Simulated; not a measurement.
**Rb2GaP2 (element-swapped structure): how the settings move a single-point run**

Aim: see which settings change the result for Rb2GaP2 (element-swapped structure), by how much, and at what cost.

Computed with an electronic-structure code (reference: DFT PBE, plane waves, PAW, scalar-relativistic, no spin polarisation, unless a step's input says otherwise).

1 further run of the same task is left out (set aside as unsound or not needed).

### 1 The system as given

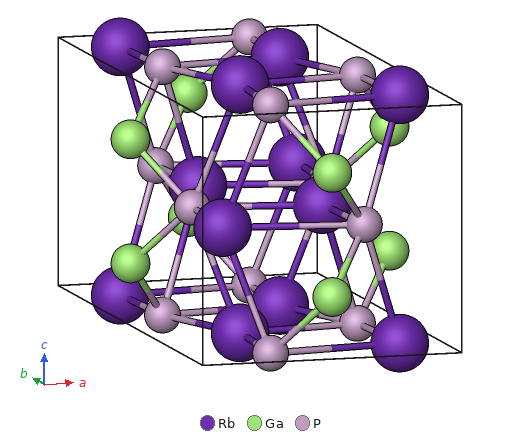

The starting structure, seen slightly off an axis (rubidium purple, gallium green, phosphorus pink). The cell drawn here is the conventional one.

Coordinates:

```
Rb Ga P
1.0
     0.00000    0.00000    6.80571
     6.84983   -3.65383    3.40285
     6.84983    3.65383   -3.40285
Rb Ga P
4 2 4
Direct
  0.34170 0.01250 0.69590
  0.65830 0.98750 0.30410
  0.15830 0.69590 0.01250
  0.84170 0.30410 0.98750
  0.25000 0.50000 0.50000
  0.75000 0.50000 0.50000
  0.31890 0.78380 0.42160
  0.68110 0.21620 0.57840
  0.18110 0.42160 0.78380
  0.81890 0.57840 0.21620
```

### 2 Baseline

File input.yaml:

```yaml
crystal:
  lattice:
    - [0.0, 0.0, 6.805709]
    - [6.849825, -3.653828, 3.402854]
    - [6.849825, 3.653828, -3.402854]
  atoms:
    - { symbol: Rb, position: [0.3417, 0.0125, 0.6959] }
    - { symbol: Rb, position: [0.6583, 0.9875, 0.3041] }
    - { symbol: Rb, position: [0.1583, 0.6959, 0.0125] }
    - { symbol: Rb, position: [0.8417, 0.3041, 0.9875] }
    - { symbol: Ga, position: [0.25, 0.5, 0.5] }
    - { symbol: Ga, position: [0.75, 0.5, 0.5] }
    - { symbol: P, position: [0.3189, 0.7838, 0.4216] }
    - { symbol: P, position: [0.6811, 0.2162, 0.5784] }
    - { symbol: P, position: [0.1811, 0.4216, 0.7838] }
    - { symbol: P, position: [0.8189, 0.5784, 0.2162] }
  symmetry: { tolerance: 0.0003 }
kpoints:
  mp_grid: { grid: [4, 4, 4], shift: [0, 0, 0] }
magnetization:
  spin_polarized: false
scf:
  occupations: { method: fermi_dirac, width: 0.1415 }
hamiltonian:
  pseudopotentials: { kind: paw }
  xc: pbe
basis:
  ecutwfc: 420
output:
  forces: true
  stress: true
  eigenvalues: true
  write_density: true
  write_potential: true
  elf: true
  volumetric_format: npy
```

Launch:

```sh
$ dft run input.yaml --threads 1 --pin off --max-ram 2560MiB --backend cpu --events-out ev --progress --plain --runs-dir out
```

The log of the run, cut to the lines that bear on the results:

```text
Warning: RAYON_NUM_THREADS=1 ignored (pool sized by the plan → 1); use --threads N
band count auto-derived: 52 (N_el = 82.0; filled up to band 41; 51 by the electrons, moments and atoms)
[...]
Pseudopotentials: kind: paw
Pseudopotential: Rb, paw, valence charge 9, recommended cutoff 420 eV (normal), Rb.paw
Pseudopotential: Ga, paw, valence charge 13, recommended cutoff 420 eV (normal), Ga.paw
Pseudopotential: P, paw, valence charge 5, recommended cutoff 420 eV (normal), P.paw
Functional definition: PBE
[...]
Crystal: 10 atoms, lattice volume = 340.668 Å³
Basis set: ecut = 420 eV, 6661 PW (Γ), exchange–correlation on 96×120×120 points (8 copies of the dense FFT grid, shifted against one another)
Bands: 52, of which v1, the nominal top of the filled ones, is band 41 counted from 1 (40 counted from 0)
Symmetry: 8 space group operations
Space group: Ibam (ITA 72), of the structure as read, at distance tolerance 2.1e-3 Å
k-points: 18 of 64
[...]
SCF iter   1: F=—  HF=-23661.033656 eV  |F-HF|=—  |Δ(HF+E_count)|=         —  Δρ=8.58e-4  dr2=7.47e-3  ethr=1.77e-3  ⟨swp⟩=9.9  Hψ=4365  notcnv=0
[...]
SCF iter   7: F=-23661.030982 eV  HF=-23661.030982 eV  |F-HF|=3.45e-9  |Δ(HF+E_count)|=   2.31e-7  Δρ=2.91e-6  dr2=3.65e-8  ethr=1.22e-10  ⟨swp⟩=15.9  Hψ=7393  notcnv=0
[...]
SCF converged after 7 iterations
Free energy (F): -23661.030982 eV
[...]
E sigma→0 (E₀):  -23660.768629 eV
Entropy (-TS):   -0.524707 eV (-52.471 meV/atom)
Fermi energy:    3.961906 eV
[...]
--- Forces (eV/Å), atoms counted from 1 ---
  atom   1  Rb     0.05750038    -0.12066789    -0.00000001
  atom   2  Rb    -0.05750038     0.12066789     0.00000001
  atom   3  Rb     0.05750038     0.12066789     0.00000001
  atom   4  Rb    -0.05750038    -0.12066789    -0.00000001
  atom   5  Ga     0.00000000     0.00000000    -0.00000000
  atom   6  Ga    -0.00000000     0.00000000     0.00000000
  atom   7  P     -0.88674837     0.75062615     0.00000005
  atom   8  P      0.88674837    -0.75062615    -0.00000005
[...]
--- Stress (GPa, compression-positive) ---
       -1.973791      -0.000000      -0.000000
       -0.000000      -1.811822       0.000000
       -0.000000       0.000000      -3.835270
  P = ⅓ Tr σ = -2.5403 GPa (-25.403 kbar)
--- Band table (eV; the first three rows and the last of 18) ---
[...]
```

It took 13 s on 1 thread of Intel Xeon 6975P-C (Granite Rapids), shared host; peak memory 0.69 GiB.

### 3 Changing settings: mp_grid.shift [0.5, 0.5, 0.5]

Edit input.yaml of step 2 so:

```diff
@@ -18,3 +18,3 @@
 kpoints:
-  mp_grid: { grid: [4, 4, 4], shift: [0, 0, 0] }
+  mp_grid: { grid: [4, 4, 4], shift: [0.5, 0.5, 0.5] }
 magnetization:
@@ -32,5 +32 @@
   eigenvalues: true
-  write_density: true
-  write_potential: true
-  elf: true
-  volumetric_format: npy
```

Launch:

```sh
$ dft run input.yaml --threads 1 --pin off --max-ram 2560MiB --backend cpu --events-out ev --progress --plain --runs-dir out
```

The log of the run, cut to the lines that bear on the results:

```text
Warning: crystal.symmetry: narrowed to the stabiliser of the k-point mesh — unitary ops 8 → 4; excluded 4 operations that carry a point of the 4×4×4 mesh (shift [0.5, 0.5, 0.5]) off the mesh (the run samples exactly the mesh kpoints.mp_grid names, as under crystal.symmetry.detect: false, [...]
Warning: RAYON_NUM_THREADS=1 ignored (pool sized by the plan → 1); use --threads N
band count auto-derived: 52 (N_el = 82.0; filled up to band 41; 51 by the electrons, moments and atoms)
[...]
[... 5 set-up lines as earlier in the session ...]
[...]
Crystal: 10 atoms, lattice volume = 340.668 Å³
Basis set: ecut = 420 eV, 6661 PW (Γ), exchange–correlation on 96×120×120 points (8 copies of the dense FFT grid, shifted against one another)
[...]
SCF iter   7: F=-23661.029243 eV  HF=-23661.029243 eV  |F-HF|=9.09e-10  |Δ(HF+E_count)|=   2.38e-7  Δρ=2.88e-6  dr2=3.60e-8  ethr=1.22e-10  ⟨swp⟩=9.9  Hψ=4830  notcnv=0
[...]
SCF converged after 7 iterations
Free energy (F): -23661.029243 eV
[...]
E sigma→0 (E₀):  -23660.766647 eV
Entropy (-TS):   -0.525192 eV (-52.519 meV/atom)
Fermi energy:    3.960052 eV
[...]
--- Forces (eV/Å), atoms counted from 1 ---
  atom   1  Rb     0.05694448    -0.11985151    -0.00000744
  atom   2  Rb    -0.05694448     0.11985151     0.00000744
  atom   3  Rb     0.05694448     0.11985151     0.00000744
  atom   4  Rb    -0.05694448    -0.11985151    -0.00000744
  atom   5  Ga     0.00021532     0.00000000    -0.00000000
  atom   6  Ga    -0.00021532    -0.00000000     0.00000000
  atom   7  P     -0.88885649     0.75147532    -0.00011042
  atom   8  P      0.88885649    -0.75147532     0.00011042
[...]
--- Stress (GPa, compression-positive) ---
       -1.979294      -0.000000       0.000000
       -0.000000      -1.809048       0.000070
        0.000000       0.000070      -3.818423
  P = ⅓ Tr σ = -2.5356 GPa (-25.356 kbar)
--- Band table (eV; the first three rows and the last of 20) ---
[...]
```

Wall time 11 s (1 thread of Intel Xeon 6975P-C (Granite Rapids), shared host); peak memory 0.73 GiB.

Changing the k-point mesh leaves the energy as it was (+0.2 meV/atom).

### 4 Changed: ecutwfc 800 eV

Edit input.yaml of step 2 so:

```diff
@@ -27,3 +27,3 @@
 basis:
-  ecutwfc: 420
+  ecutwfc: "800 eV"
 output:
@@ -32,5 +32 @@
   eigenvalues: true
-  write_density: true
-  write_potential: true
-  elf: true
-  volumetric_format: npy
```

Launch:

```sh
$ dft run input.yaml --threads 1 --pin off --max-ram 2560MiB --backend cpu --events-out ev --progress --plain --runs-dir out
```

The log of the run, cut to the lines that bear on the results:

```text
Warning: RAYON_NUM_THREADS=1 ignored (pool sized by the plan → 1); use --threads N
band count auto-derived: 52 (N_el = 82.0; filled up to band 41; 51 by the electrons, moments and atoms)
[...]
[... 5 set-up lines as earlier in the session ...]
[...]
Crystal: 10 atoms, lattice volume = 340.668 Å³
Basis set: ecut = 800 eV, 17525 PW (Γ), exchange–correlation on 128×160×160 points (8 copies of the dense FFT grid, shifted against one another)
Bands: 52, of which v1, the nominal top of the filled ones, is band 41 counted from 1 (40 counted from 0)
[... 1 set-up line as earlier in the session ...]
[...]
SCF converged after 7 iterations
Free energy (F): -23661.036384 eV
[...]
E sigma→0 (E₀):  -23660.774031 eV
Entropy (-TS):   -0.524707 eV (-52.471 meV/atom)
Fermi energy:    3.961709 eV
[...]
--- Forces (eV/Å), atoms counted from 1 ---
  atom   1  Rb     0.05747386    -0.12062838    -0.00000001
  atom   2  Rb    -0.05747386     0.12062838     0.00000001
  atom   3  Rb     0.05747386     0.12062838     0.00000001
  atom   4  Rb    -0.05747386    -0.12062838    -0.00000001
  atom   5  Ga     0.00000000     0.00000000    -0.00000000
  atom   6  Ga    -0.00000000    -0.00000000     0.00000000
  atom   7  P     -0.88682554     0.75065573     0.00000005
  atom   8  P      0.88682554    -0.75065573    -0.00000005
[...]
--- Stress (GPa, compression-positive) ---
       -1.974528      -0.000000      -0.000000
       -0.000000      -1.812421       0.000000
       -0.000000       0.000000      -3.836338
  P = ⅓ Tr σ = -2.5411 GPa (-25.411 kbar)
--- Band table (eV; the first three rows and the last of 18) ---
[...]
```

Wall time 27 s (1 thread of Intel Xeon 6975P-C (Granite Rapids), shared host); peak memory 1.3 GiB.

Changing the cutoff moves the energy by -0.5 meV/atom. More plane waves (800 against 420 eV) lower the energy, so the reference carries about that much basis error.

### 5 Variant: symmetry.detect false, tolerance left out

Edit input.yaml of step 2 so:

```diff
@@ -16,3 +16,3 @@
     - { symbol: P, position: [0.8189, 0.5784, 0.2162] }
-  symmetry: { tolerance: 0.0003 }
+  symmetry: { detect: false }
 kpoints:
@@ -32,5 +32 @@
   eigenvalues: true
-  write_density: true
-  write_potential: true
-  elf: true
-  volumetric_format: npy
```

Launch:

```sh
$ dft run input.yaml --threads 1 --pin off --max-ram 2560MiB --backend cpu --events-out ev --progress --plain --runs-dir out
```

The log of the run, cut to the lines that bear on the results:

```text
Warning: RAYON_NUM_THREADS=1 ignored (pool sized by the plan → 1); use --threads N
band count auto-derived: 52 (N_el = 82.0; filled up to band 41; 51 by the electrons, moments and atoms)
[...]
[... 5 set-up lines as earlier in the session ...]
[...]
Crystal: 10 atoms, lattice volume = 340.668 Å³
Basis set: ecut = 420 eV, 6661 PW (Γ), exchange–correlation on 96×120×120 points (8 copies of the dense FFT grid, shifted against one another)
Bands: 52, of which v1, the nominal top of the filled ones, is band 41 counted from 1 (40 counted from 0)
Symmetry: 1 space group operations
k-points: 36 of 64 (time reversal used)
[...]
SCF converged after 7 iterations
Free energy (F): -23661.030982 eV
[...]
E sigma→0 (E₀):  -23660.768629 eV
Entropy (-TS):   -0.524706 eV (-52.471 meV/atom)
Fermi energy:    3.961908 eV
[...]
--- Forces (eV/Å), atoms counted from 1 ---
  atom   1  Rb     0.05750291    -0.12066762     0.00000200
  atom   2  Rb    -0.05750093     0.12066847     0.00000024
  atom   3  Rb     0.05749775     0.12066954     0.00000172
  atom   4  Rb    -0.05750109    -0.12067068     0.00000018
  atom   5  Ga     0.00000015    -0.00000012    -0.00000033
  atom   6  Ga     0.00000007    -0.00000029     0.00000049
  atom   7  P     -0.88674855     0.75062575     0.00000129
  atom   8  P      0.88674829    -0.75062581    -0.00000144
[...]
--- Stress (GPa, compression-positive) ---
       -1.973795       0.000001      -0.000000
        0.000001      -1.811822      -0.000001
       -0.000000      -0.000001      -3.835266
  P = ⅓ Tr σ = -2.5403 GPa (-25.403 kbar)
--- Band table (eV; the first three rows and the last of 36) ---
[...]
```

It took 25 s on 1 thread of Intel Xeon 6975P-C (Granite Rapids), shared host; peak memory 0.81 GiB.

Energy and cycle count are those of the reference, so the change (use of symmetry) left the result and the number of cycles as they were.

### 6 All runs together

```tsv
run	ending	energy change	pressure (GPa)	gap (eV)	force (eV/Å)	cycles	time
reference	converged	0	-2.5	0.00	1.16	7	13 s
1: mp_grid.shift [0.5, 0.5, 0.5]	converged	+0.2 meV/atom	-2.5	0.00	1.16	7	11 s
2: ecutwfc 800 eV	converged	-0.5 meV/atom	-2.5	0.00	1.16	7	27 s
3: symmetry.detect false, tolerance left out	converged	0.0 meV/atom	-2.5	0.00	1.16	7	25 s
```

Times don't compare one to one where runs were asked for different outputs or read a saved state (see the inputs); cycles may leave out searches for a lower state.

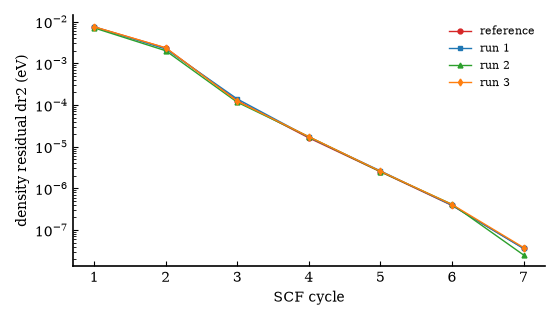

Residual by cycle in the longest SCF loop of each run; runs are numbered as in the table.

What this shows: Of the converged runs whose energies compare with the reference's, «ecutwfc 800 eV» moves the energy most (-0.5 meV/atom) and «symmetry.detect false, tolerance left out» least (0.0 meV/atom). Of the variants the dearest is «ecutwfc 800 eV» (27 s), the cheapest «mp_grid.shift [0.5, 0.5, 0.5]» (11 s), on a shared host.

The reference is no final answer either: the structure is made up and not relaxed.
